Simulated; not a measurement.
# Y on Pd(100): change of the work function, part 2 of 5

Aim: the work function of Pd(100) at several coverages of Y (hollow site), and the dipole that each adsorbate carries.

Plane-wave DFT, PBEsol, built-in PAW (the session's first sound run).

So far, work function, upper face (eV): step 2 (the clean slab) 5.21.

## (3) The covered slab, k-mesh 4×4×1, coverage 0.111 ML

System of this step: YPd36 (Y/Pd(100)). The cell holds 37 atoms: 36 Pd and 1 Y. Cell: a = 8.252 Å, b = 8.252 Å, c = 26.612 Å, α = 90.0°, β = 90.0°, γ = 90.0°. Vacuum lies along c.

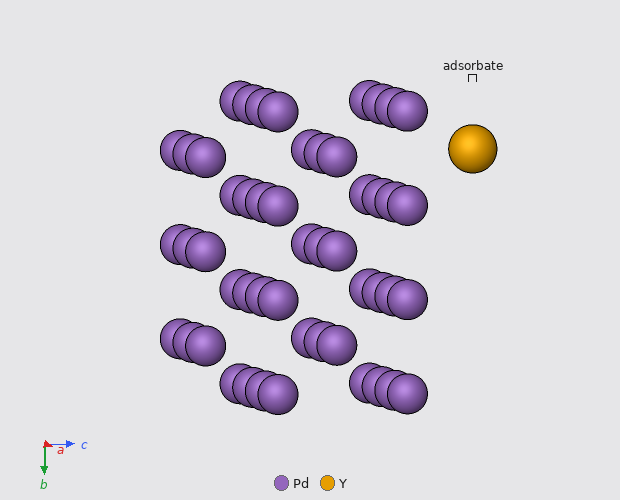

The cell of this step (palladium purple, yttrium orange). Some periodic images of atoms are drawn too.

The clean slab as it ended is repeated in the plane and the adsorbate is set on one face; the cell's size fixes the coverage, and the k-mesh shrinks with it to keep the sampling density about even. Adsorbate and upper layers relax, since the dipole depends on the height.

Contents of input.yaml:

```yaml
crystal:
  lattice:
    - [8.2519361364, 0.0, 0.0]
    - [0.0, 8.2519361364, 0.0]
    - [0.0, 0.0, 26.611522261]
  atoms:
    - { symbol: Pd, position: [0.1666666667, 0.1666666667, 0.3381993676] }
    - { symbol: Pd, position: [0.0, 0.0, 0.4112880087] }
    - { symbol: Pd, position: [0.1666666667, 0.1666666667, 0.4833303316] }
    - { symbol: Pd, position: [0.0, 0.0, 0.5545194347] }
    - { symbol: Pd, position: [0.1666666667, 0.5, 0.3381993676] }
    - { symbol: Pd, position: [0.0, 0.3333333333, 0.4112880087] }
    - { symbol: Pd, position: [0.1666666667, 0.5, 0.4833303316] }
    - { symbol: Pd, position: [0.0, 0.3333333333, 0.5545194347] }
    - { symbol: Pd, position: [0.1666666667, 0.8333333333, 0.3381993676] }
    - { symbol: Pd, position: [0.0, 0.6666666667, 0.4112880087] }
    - { symbol: Pd, position: [0.1666666667, 0.8333333333, 0.4833303316] }
    - { symbol: Pd, position: [0.0, 0.6666666667, 0.5545194347] }
    - { symbol: Pd, position: [0.5, 0.1666666667, 0.3381993676] }
    - { symbol: Pd, position: [0.3333333333, 0.0, 0.4112880087] }
    - { symbol: Pd, position: [0.5, 0.1666666667, 0.4833303316] }
    - { symbol: Pd, position: [0.3333333333, 0.0, 0.5545194347] }
    - { symbol: Pd, position: [0.5, 0.5, 0.3381993676] }
    - { symbol: Pd, position: [0.3333333333, 0.3333333333, 0.4112880087] }
    - { symbol: Pd, position: [0.5, 0.5, 0.4833303316] }
    - { symbol: Pd, position: [0.3333333333, 0.3333333333, 0.5545194347] }
    - { symbol: Pd, position: [0.5, 0.8333333333, 0.3381993676] }
    - { symbol: Pd, position: [0.3333333333, 0.6666666667, 0.4112880087] }
    - { symbol: Pd, position: [0.5, 0.8333333333, 0.4833303316] }
    - { symbol: Pd, position: [0.3333333333, 0.6666666667, 0.5545194347] }
    - { symbol: Pd, position: [0.8333333333, 0.1666666667, 0.3381993676] }
    - { symbol: Pd, position: [0.6666666667, 0.0, 0.4112880087] }
    - { symbol: Pd, position: [0.8333333333, 0.1666666667, 0.4833303316] }
    - { symbol: Pd, position: [0.6666666667, 0.0, 0.5545194347] }
    - { symbol: Pd, position: [0.8333333333, 0.5, 0.3381993676] }
    - { symbol: Pd, position: [0.6666666667, 0.3333333333, 0.4112880087] }
    - { symbol: Pd, position: [0.8333333333, 0.5, 0.4833303316] }
    - { symbol: Pd, position: [0.6666666667, 0.3333333333, 0.5545194347] }
    - { symbol: Pd, position: [0.8333333333, 0.8333333333, 0.3381993676] }
    - { symbol: Pd, position: [0.6666666667, 0.6666666667, 0.4112880087] }
    - { symbol: Pd, position: [0.8333333333, 0.8333333333, 0.4833303316] }
    - { symbol: Pd, position: [0.6666666667, 0.6666666667, 0.5545194347] }
    - { symbol: "Y", position: [0.1666666667, 0.1666666667, 0.6618006324] }
kpoints:
  mp_grid: { grid: [4, 4, 1] }
hamiltonian:
  xc: pbesol
scf:
  occupations: { method: fermi_dirac, width: 0.1 }
  convergence: { dr2_threshold: 1.0e-08 }
efield:
  axis: 3
  dipole_correction: true
  ramp_position: 0.97
  ramp_width: 0.06
relax:
  f_tol: 0.02
  max_steps: 60
  constraints:
    - { sites: [0, 1, 4, 5, 8, 9, 12, 13, 16, 17, 20, 21, 24, 25, 28, 29, 32, 33] }
output:
  bader: true
  write_potential: true
  write_density: true
  volumetric_format: npy
```

Run with:

```sh
> dft run input.yaml --threads 4 --pin off --max-ram 12288MiB --backend cpu --events-out ev --progress --plain --runs-dir out
```

Numbers of over 12 decimals in the logs are rounded to 6 here.

Output:

```text
[...]
Crystal: 37 atoms, lattice volume = 1812.097 Å³
Basis set: ecut = 420 eV, 35457 PW (Γ), exchange–correlation on 120×120×360 points (8 copies of the dense FFT grid, shifted against one another)
Bands: 396, of which v1, the nominal top of the filled ones, is band 330 counted from 1 (329 counted from 0)
Symmetry: 8 space group operations
[...]
k-points: 6 of 16
[...]
SCF iter   1: F=—  HF=-252419.153006 eV  |F-HF|=—  |Δ(HF+E_count)|=         —  Δρ=1.33e-2  dr2=1.65e1  ethr=1.77e-3  p=0.630 e·Å  D=6.29e-2 V/Å  ΔV_dip=-1.67 eV  dr2_dipole=6.59e-3  V_vac-E_F(+/−)=3.10/4.77 eV  ⟨swp⟩=7.2  Hψ=10141  notcnv=0  defer=98
[...]
SCF iter  14: F=-252418.496700 eV  HF=-252418.496700 eV  |F-HF|=1.15e-8  |Δ(HF+E_count)|=   4.20e-8  Δρ=2.88e-7  dr2=4.45e-9  ethr=1.52e-12  p=0.753 e·Å  D=7.52e-2 V/Å  ΔV_dip=-2.00 eV  dr2_dipole=5.21e-10  V_vac-E_F(+/−)=3.21/5.21 eV  ⟨swp⟩=9.2  Hψ=14751  notcnv=0
SCF 1 converged in 14 iterations: F = -252418.496700 eV  dr2 = 4.45e-9
[...]
relax step   1: F+E_penalty+E_count = -252418.49669992 eV  Δ(F+E_penalty+E_count) = +0.000e0 eV  max|allowed force component| = 3.567e0 eV/Å  Δτ_max = 0.0000 Å  (14 SCF iters, accepted)
[...]
SCF iter   1: F=—  HF=-252419.384426 eV  |F-HF|=—  |Δ(HF+E_count)|=         —  Δρ=2.17e-3  dr2=1.62e-1  ethr=1.68e-5  p=0.753 e·Å  D=7.52e-2 V/Å  ΔV_dip=-2.00 eV  dr2_dipole=1.64e-2  V_vac-E_F(+/−)=3.21/5.21 eV  ⟨swp⟩=2.2  Hψ=8669  notcnv=0  defer=179
[...]
eigensolver tolerance schedule calibrated: the retry pair's looser diagonalisation under-reported the residual by θ = 0.31 (0.14/decade); ethr = c·dr2/N_el runs at the constant in force after the calibration composes with the one it found (an armed cap, an earlier calibration), c = 5.2e-2
[...]
SCF iter   2: F=—  HF=-252419.374149 eV  |F-HF|=—  |Δ(HF+E_count)|=   1.03e-2  Δρ=1.21e-3  dr2=5.11e-2  ethr=1.28e-5  p=0.786 e·Å  D=7.85e-2 V/Å  ΔV_dip=-2.09 eV  dr2_dipole=1.55e-3  V_vac-E_F(+/−)=3.12/5.21 eV  ⟨swp⟩=2.2  Hψ=3785  notcnv=0  defer=179
[...]
SCF iter  12: F=-252419.366839 eV  HF=-252419.366839 eV  |F-HF|=2.08e-8  |Δ(HF+E_count)|=   5.78e-8  Δρ=4.06e-7  dr2=4.61e-9  ethr=1.00e-12  p=0.798 e·Å  D=7.97e-2 V/Å  ΔV_dip=-2.12 eV  dr2_dipole=2.12e-10  V_vac-E_F(+/−)=3.09/5.21 eV  ⟨swp⟩=9.0  Hψ=14068  notcnv=0
SCF 2 converged in 12 iterations: F = -252419.366839 eV  dr2 = 4.61e-9
relax step   2: F+E_penalty+E_count = -252419.36683862 eV  Δ(F+E_penalty+E_count) = -8.701e-1 eV  max|allowed force component| = 3.891e0 eV/Å  Δτ_max = 0.1950 Å  (12 SCF iters, accepted)
SCF iter   1: F=—  HF=-252420.291149 eV  |F-HF|=—  |Δ(HF+E_count)|=         —  Δρ=2.49e-3  dr2=2.00e-1  ethr=2.54e-4  p=0.798 e·Å  D=7.97e-2 V/Å  ΔV_dip=-2.12 eV  dr2_dipole=2.60e-2  V_vac-E_F(+/−)=3.09/5.21 eV  ⟨swp⟩=5.3  Hψ=6186  notcnv=0  defer=188
[...]
SCF iter  12: F=-252420.268937 eV  HF=-252420.268937 eV  |F-HF|=3.20e-8  |Δ(HF+E_count)|=   7.90e-8  Δρ=4.74e-7  dr2=8.57e-9  ethr=1.52e-12  p=0.839 e·Å  D=8.38e-2 V/Å  ΔV_dip=-2.23 eV  dr2_dipole=8.57e-10  V_vac-E_F(+/−)=2.98/5.21 eV  ⟨swp⟩=7.7  Hψ=15051  notcnv=0
SCF 3 converged in 12 iterations: F = -252420.268937 eV  dr2 = 8.57e-9
[...]
relax step   3: F+E_penalty+E_count = -252420.26893730 eV  Δ(F+E_penalty+E_count) = -9.021e-1 eV  max|allowed force component| = 3.849e0 eV/Å  Δτ_max = 0.1945 Å  (12 SCF iters, accepted)
[...]
relax step   4: F+E_penalty+E_count = -252421.03929345 eV  Δ(F+E_penalty+E_count) = -7.704e-1 eV  max|allowed force component| = 3.238e0 eV/Å  Δτ_max = 0.1920 Å  (13 SCF iters, accepted)
[...]
relax step   5: F+E_penalty+E_count = -252421.59529429 eV  Δ(F+E_penalty+E_count) = -5.560e-1 eV  max|allowed force component| = 1.903e0 eV/Å  Δτ_max = 0.1976 Å  (13 SCF iters, accepted)
[...]
relax step   6: F+E_penalty+E_count = -252421.84033896 eV  Δ(F+E_penalty+E_count) = -2.450e-1 eV  max|allowed force component| = 9.895e-1 eV/Å  Δτ_max = 0.2000 Å  (14 SCF iters, accepted)
[...]
relax step   7: F+E_penalty+E_count = -252421.92544869 eV  Δ(F+E_penalty+E_count) = -8.511e-2 eV  max|allowed force component| = 2.459e-1 eV/Å  Δτ_max = 0.1200 Å  (13 SCF iters, accepted)
SCF iter   1: F=—  HF=-252421.931336 eV  |F-HF|=—  |Δ(HF+E_count)|=         —  Δρ=5.01e-4  dr2=1.51e-2  ethr=1.47e-5  p=0.712 e·Å  D=7.11e-2 V/Å  ΔV_dip=-1.89 eV  dr2_dipole=3.71e-3  V_vac-E_F(+/−)=3.32/5.21 eV  ⟨swp⟩=3.2  Hψ=4327  notcnv=0  defer=215
[...]
SCF iter  10: F=-252421.929725 eV  HF=-252421.929725 eV  |F-HF|=3.54e-8  |Δ(HF+E_count)|=   5.33e-8  Δρ=4.51e-7  dr2=7.78e-9  ethr=1.52e-12  p=0.701 e·Å  D=7.00e-2 V/Å  ΔV_dip=-1.86 eV  dr2_dipole=1.42e-11  V_vac-E_F(+/−)=3.35/5.21 eV  ⟨swp⟩=8.7  Hψ=14039  notcnv=0
SCF 8 converged in 10 iterations: F = -252421.929725 eV  dr2 = 7.78e-9
[...]
relax step   8: F+E_penalty+E_count = -252421.92972517 eV  Δ(F+E_penalty+E_count) = -4.276e-3 eV  max|allowed force component| = 1.026e-2 eV/Å  Δτ_max = 0.0255 Å  (10 SCF iters, accepted)
NSCF: frozen V_eff on 6 k-points
[...]
WARN: The output density's exchange-correlation potential varies sharply where the density is thin. Do not read a vacuum level from v_tot or v_xc, or from such a field of the output density. On a cell that repeats whose density bears no net charge and no dipole along the vacuum's axis use v_es (v_loc + v_h of the components); under efield.dipole_correction with no amplitude use v_es + v_field, which holds any externa [...]
SCF converged after 10 iterations
Free energy (F): -252421.929725 eV
[...]
Internal energy: -252419.751178 eV  (E = F + TS)
E sigma→0 (E₀):  -252420.840451 eV
Entropy (-TS):   -2.178547 eV (-58.880 meV/atom)
Fermi energy:    3.000337 eV
Dipole field:    D = 0.069956 V/Å  (p = 0.700556 e·Å, saw-weighted, corrected)
Work function:   Φ+ = 3.3508 eV   Φ− = 5.2124 eV
[...]
--- Forces (eV/Å), atoms counted from 1 ---
  atom   1  Pd     0.00000000     0.00000000     0.26386126
  atom   2  Pd     0.04979294     0.04979294    -0.16624018
  atom   3  Pd     0.00000000    -0.00000000     0.01026486
  atom   4  Pd    -0.00061968    -0.00061968     0.00111975
  atom   5  Pd     0.00000000     0.00682857     0.27553534
  atom   6  Pd     0.04979294    -0.04979294    -0.16624018
  atom   7  Pd    -0.00000000    -0.00253181     0.00159515
  atom   8  Pd    -0.00061968     0.00061968     0.00111975
  atom   9  Pd     0.00000000    -0.00682857     0.27553534
  atom  10  Pd     0.00572765     0.00000000    -0.29621926
  atom  11  Pd    -0.00000000     0.00253181     0.00159515
  atom  12  Pd     0.00237041     0.00000000    -0.00297467
  atom  13  Pd     0.00682857     0.00000000     0.27553534
  atom  14  Pd    -0.04979294     0.04979294    -0.16624018
  atom  15  Pd    -0.00253181     0.00000000     0.00159515
  atom  16  Pd     0.00061968    -0.00061968     0.00111975
  atom  17  Pd     0.00863775     0.00863775     0.26134487
  atom  18  Pd    -0.04979294    -0.04979294    -0.16624018
  atom  19  Pd    -0.00114734    -0.00114734    -0.00103297
  atom  20  Pd     0.00061968     0.00061968     0.00111975
  atom  21  Pd     0.00863775    -0.00863775     0.26134487
  atom  22  Pd    -0.00572765     0.00000000    -0.29621926
  atom  23  Pd    -0.00114734     0.00114734    -0.00103297
  atom  24  Pd    -0.00237041     0.00000000    -0.00297467
  atom  25  Pd    -0.00682857     0.00000000     0.27553534
  atom  26  Pd    -0.00000000     0.00572765    -0.29621926
  atom  27  Pd     0.00253181     0.00000000     0.00159515
  atom  28  Pd     0.00000000     0.00237041    -0.00297467
  atom  29  Pd    -0.00863775     0.00863775     0.26134487
  atom  30  Pd    -0.00000000    -0.00572765    -0.29621926
  atom  31  Pd     0.00114734    -0.00114734    -0.00103297
  atom  32  Pd     0.00000000    -0.00237041    -0.00297467
  atom  33  Pd    -0.00863775    -0.00863775     0.26134487
  atom  34  Pd    -0.00000000     0.00000000    -0.55641990
  atom  35  Pd     0.00114734     0.00114734    -0.00103297
  atom  36  Pd    -0.00000000     0.00000000    -0.00024552
  atom  37  Y     -0.00000000    -0.00000000    -0.00997350
  max |Σ_I F_I| component: 6.95e-7 eV/Å
--- Band table (eV; the first three rows and the last of 6) ---
  k-point 0: bands = [... 326 lower, 2.8818, 2.8974, 2.9230, 2.9376, 2.9615, 2.9615, 2.9878, 3.0159, ... 62 higher]
  k-point 1: bands = [... 326 lower, 2.8669, 2.9069, 2.9189, 2.9295, 2.9506, 3.0008, 3.0397, 3.0442, ... 62 higher]
  k-point 2: bands = [... 326 lower, 2.9050, 2.9125, 2.9425, 2.9451, 2.9799, 3.0213, 3.0230, 3.1017, ... 62 higher]
  k-point 5: bands = [... 326 lower, 2.9518, 2.9552, 3.0104, 3.0104, 3.0518, 3.0520, 3.2682, 3.2883, ... 62 higher]
--- Relaxed structure (8 steps of the walk, 8 accepted, 0 SCFs on fresh bases) ---
  F+E_penalty+E_count = -252421.92972517 eV   max|allowed force component| = 1.026e-2 eV/Å
  atoms:
    - { symbol: Pd, position: [0.166667, 0.166667, 0.3381993676] }
    - { symbol: Pd, position: [1.6666659794015235e-11, 1.6666659794015235e-11, 0.411288] }
    - { symbol: Pd, position: [0.166667, 0.166667, 0.485080] }
    - { symbol: Pd, position: [-0.00469934, -0.00469934, 0.556822] }
    - { symbol: Pd, position: [0.166667, 0.500000, 0.3381993676] }
    - { symbol: Pd, position: [1.6666659794015235e-11, 0.333333, 0.411288] }
    - { symbol: Pd, position: [0.166667, 0.500069, 0.483594] }
    - { symbol: Pd, position: [-0.00469934, 0.338033, 0.556822] }
    - { symbol: Pd, position: [0.166667, 0.833333, 0.3381993676] }
    - { symbol: Pd, position: [1.6666659794015235e-11, 0.666667, 0.411288] }
    - { symbol: Pd, position: [0.166667, 0.833265, 0.483594] }
    - { symbol: Pd, position: [-0.000407919, 0.666667, 0.555161] }
    - { symbol: Pd, position: [0.500000, 0.166667, 0.3381993676] }
    - { symbol: Pd, position: [0.333333, 1.6666659794015235e-11, 0.411288] }
    - { symbol: Pd, position: [0.500069, 0.166667, 0.483594] }
    - { symbol: Pd, position: [0.338033, -0.00469934, 0.556822] }
    - { symbol: Pd, position: [0.500000, 0.500000, 0.3381993676] }
    - { symbol: Pd, position: [0.333333, 0.333333, 0.411288] }
    - { symbol: Pd, position: [0.500424, 0.500424, 0.483056] }
    - { symbol: Pd, position: [0.338033, 0.338033, 0.556822] }
    - { symbol: Pd, position: [0.500000, 0.833333, 0.3381993676] }
    - { symbol: Pd, position: [0.333333, 0.666667, 0.411288] }
    - { symbol: Pd, position: [0.500424, 0.832909, 0.483056] }
    - { symbol: Pd, position: [0.333741, 0.666667, 0.555161] }
    - { symbol: Pd, position: [0.833333, 0.166667, 0.3381993676] }
    - { symbol: Pd, position: [0.666667, 1.6666659794015235e-11, 0.411288] }
    - { symbol: Pd, position: [0.833265, 0.166667, 0.483594] }
    - { symbol: Pd, position: [0.666667, -0.000407919, 0.555161] }
    - { symbol: Pd, position: [0.833333, 0.500000, 0.3381993676] }
    - { symbol: Pd, position: [0.666667, 0.333333, 0.411288] }
    - { symbol: Pd, position: [0.832909, 0.500424, 0.483056] }
    - { symbol: Pd, position: [0.666667, 0.333741, 0.555161] }
    - { symbol: Pd, position: [0.833333, 0.833333, 0.3381993676] }
    - { symbol: Pd, position: [0.666667, 0.666667, 0.411288] }
    - { symbol: Pd, position: [0.832909, 0.832909, 0.483056] }
    - { symbol: Pd, position: [0.666667, 0.666667, 0.554909] }
    - { symbol: Y, position: [0.166667, 0.166667, 0.619543] }
--- Bader charges: 37 sites ---
  site symbol  charge [e]  shift [e]
     0     Pd     -0.0331     0.0000
     1     Pd      0.0284     0.0000
     2     Pd      0.0135     0.0000
     3     Pd     -0.3042     0.0000
     4     Pd     -0.0325     0.0000
     5     Pd      0.0284     0.0000
     6     Pd      0.0117     0.0000
     7     Pd     -0.3042     0.0000
     8     Pd     -0.0325     0.0000
     9     Pd      0.0302     0.0000
    10     Pd      0.0117     0.0000
    11     Pd     -0.0723     0.0001
    12     Pd     -0.0325     0.0000
    13     Pd      0.0284     0.0000
    14     Pd      0.0117     0.0000
    15     Pd     -0.3042     0.0000
    16     Pd     -0.0277     0.0000
    17     Pd      0.0284     0.0000
    18     Pd      0.0158     0.0000
    19     Pd     -0.3042     0.0000
    20     Pd     -0.0277     0.0000
    21     Pd      0.0302     0.0000
    22     Pd      0.0158     0.0000
    23     Pd     -0.0723     0.0001
    24     Pd     -0.0325     0.0000
    25     Pd      0.0302     0.0000
    26     Pd      0.0117     0.0000
    27     Pd     -0.0723     0.0001
    28     Pd     -0.0277     0.0000
    29     Pd      0.0302     0.0000
    30     Pd      0.0158     0.0000
    31     Pd     -0.0723     0.0001
    32     Pd     -0.0277     0.0000
    33     Pd      0.0334     0.0000
    34     Pd      0.0158     0.0000
    35     Pd     -0.0490     0.0001
    36      Y      1.4377     0.0000
  estimated error of the sums over rays = 5.1e-4 e
```

Elapsed: 33 min, on 4 threads of Arm Neoverse V1, shared host; peak memory 9.1 GiB; 2.2 h of CPU time.

The steps of the relaxation:

```tsv
step	energy less that of the first step (eV)	largest force component (eV/Å)
1	0.0000	3.5668
2	-0.8701	3.8914
3	-1.7722	3.8491
4	-2.5426	3.2381
5	-3.0986	1.9030
6	-3.3436	0.9895
7	-3.4287	0.2459
8	-3.4330	0.0103
```

Forces are held to the 8 operations that the run works with; a distortion that breaks them can't arise in this run.

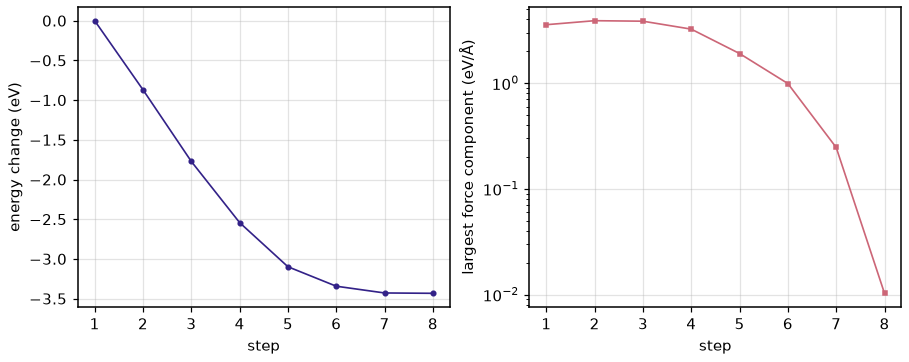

Energy and largest force along the relaxation.

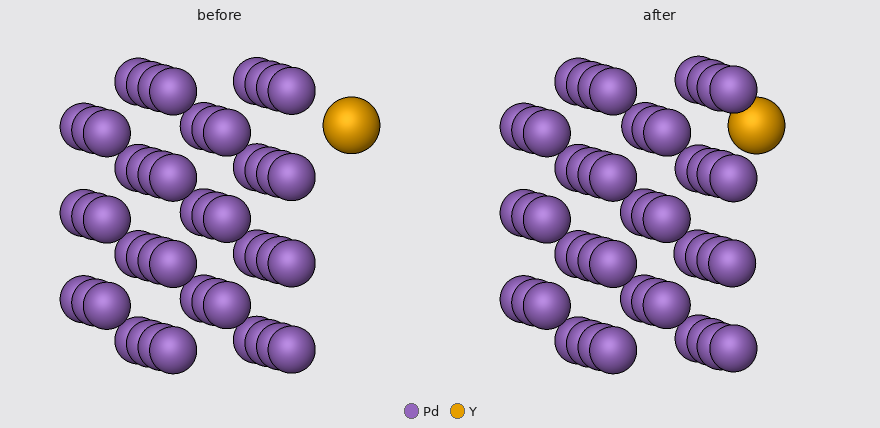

The structure before and after the relaxation, drawn at the same scale.

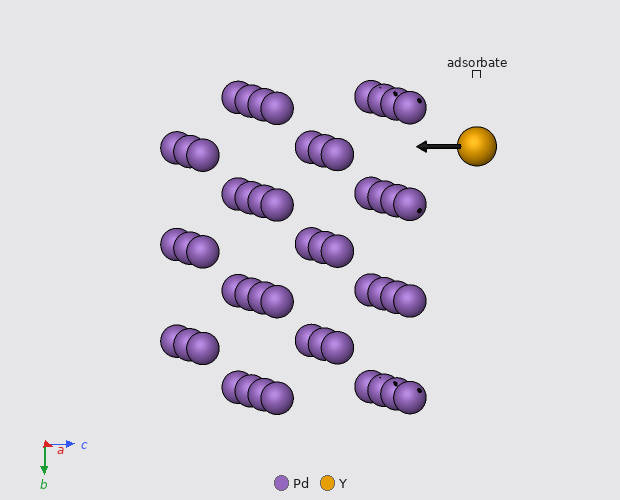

Displacements in the relaxation, exaggerated; the longest in the cell stands for 1.12 Å. Some periodic images of atoms are drawn too.

The atoms that moved most (Å):

```tsv
atom	dx	dy	dz	length
Y37	0.000	0.000	-1.125	1.125
Pd4	-0.039	-0.039	0.061	0.082
Pd16	0.039	-0.039	0.061	0.082
Pd8	-0.039	0.039	0.061	0.082
Pd20	0.039	0.039	0.061	0.082
Pd3	0.000	0.000	0.047	0.047
Pd28	0.000	-0.003	0.017	0.017
Pd12	-0.003	0.000	0.017	0.017
```

Final coordinates:

```cif
data_structure
_symmetry_space_group_name_H-M 'P 1'
_symmetry_Int_Tables_number 1
_cell_length_a 8.2519
_cell_length_b 8.2519
_cell_length_c 26.6115
_cell_angle_alpha 90.000
_cell_angle_beta 90.000
_cell_angle_gamma 90.000
_cell_volume 1812.10
loop_
_atom_site_label
_atom_site_type_symbol
_atom_site_fract_x
_atom_site_fract_y
_atom_site_fract_z
_atom_site_occupancy
Pd1 Pd 0.16667 0.16667 0.33820 1
Pd2 Pd 0.00000 0.00000 0.41129 1
Pd3 Pd 0.16667 0.16667 0.48508 1
Pd4 Pd 0.99530 0.99530 0.55682 1
Pd5 Pd 0.16667 0.50000 0.33820 1
Pd6 Pd 0.00000 0.33333 0.41129 1
Pd7 Pd 0.16667 0.50007 0.48359 1
Pd8 Pd 0.99530 0.33803 0.55682 1
Pd9 Pd 0.16667 0.83333 0.33820 1
Pd10 Pd 0.00000 0.66667 0.41129 1
Pd11 Pd 0.16667 0.83326 0.48359 1
Pd12 Pd 0.99959 0.66667 0.55516 1
Pd13 Pd 0.50000 0.16667 0.33820 1
Pd14 Pd 0.33333 0.00000 0.41129 1
Pd15 Pd 0.50007 0.16667 0.48359 1
Pd16 Pd 0.33803 0.99530 0.55682 1
Pd17 Pd 0.50000 0.50000 0.33820 1
Pd18 Pd 0.33333 0.33333 0.41129 1
Pd19 Pd 0.50042 0.50042 0.48306 1
Pd20 Pd 0.33803 0.33803 0.55682 1
Pd21 Pd 0.50000 0.83333 0.33820 1
Pd22 Pd 0.33333 0.66667 0.41129 1
Pd23 Pd 0.50042 0.83291 0.48306 1
Pd24 Pd 0.33374 0.66667 0.55516 1
Pd25 Pd 0.83333 0.16667 0.33820 1
Pd26 Pd 0.66667 0.00000 0.41129 1
Pd27 Pd 0.83326 0.16667 0.48359 1
Pd28 Pd 0.66667 0.99959 0.55516 1
Pd29 Pd 0.83333 0.50000 0.33820 1
Pd30 Pd 0.66667 0.33333 0.41129 1
Pd31 Pd 0.83291 0.50042 0.48306 1
Pd32 Pd 0.66667 0.33374 0.55516 1
Pd33 Pd 0.83333 0.83333 0.33820 1
Pd34 Pd 0.66667 0.66667 0.41129 1
Pd35 Pd 0.83291 0.83291 0.48306 1
Pd36 Pd 0.66667 0.66667 0.55491 1
Y37 Y 0.16667 0.16667 0.61954 1
```

Numbers from this step:

```yaml
energy_at_zero_smearing: -252420.8405 eV
work_function_upper_face: 3.351 eV
work_function_lower_face: 5.212 eV
dipole_along_the_normal: 0.7006 e·Å
step_between_the_vacuum_levels: -1.862 eV
```

(Continued in part 3 of 5.)

[Logs are printed without paths, hosts, clocks, repeated set-up lines and the standing remarks that a program may print on its own settings, such as how far it seeks lower states.]

[Hosts, paths, dates, database ids (printed as entryN), source tags and the programs' standing remarks are cut or masked in the printed files.]

[Maps of the electrostatic potential energy from the program leave out the sawtooth potential of an applied field or a dipole correction, so their vacuum need not be flat; planar profiles and work functions include it.]
